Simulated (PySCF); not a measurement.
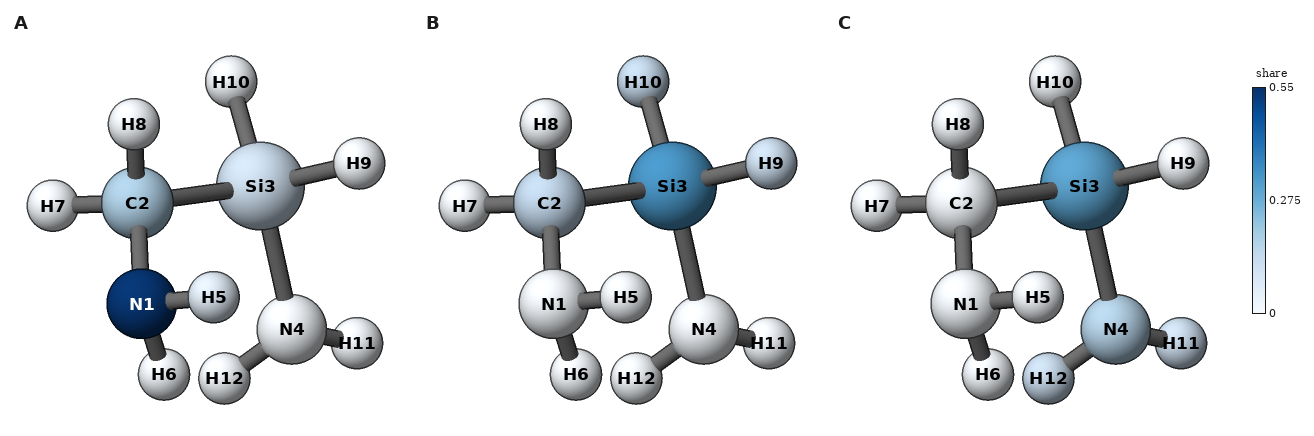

Each panel colours the atoms by their Löwdin share in one orbital (up to four of the largest shares; other atoms are shown as zero). Geometry: a frame of a GFN2-xTB molecular-dynamics simulation, not a minimum. Level of theory: PBE0/def2-SVPD (PySCF 2.14.0).

**The panels show the HOMO, LUMO, LUMO+1, in some order. Which is which?**

A: HOMO, −6.68 eV; N1 0.53, C2 0.17, Si3 0.10, H5 0.05
B: LUMO+1, 0.67 eV; Si3 0.33, C2 0.14, H10 0.13, H9 0.11
C: LUMO, 0.13 eV; Si3 0.30, N4 0.16, H12 0.12, H11 0.11

Cost: the TDDFT PBE0/def2-SVPD run behind this (12 atoms in its input) needed 23 s (wall time) on one thread of Intel Xeon at 2.5 GHz, with a peak memory of 0.62 GiB. The host was shared with other jobs, which can slow a run.
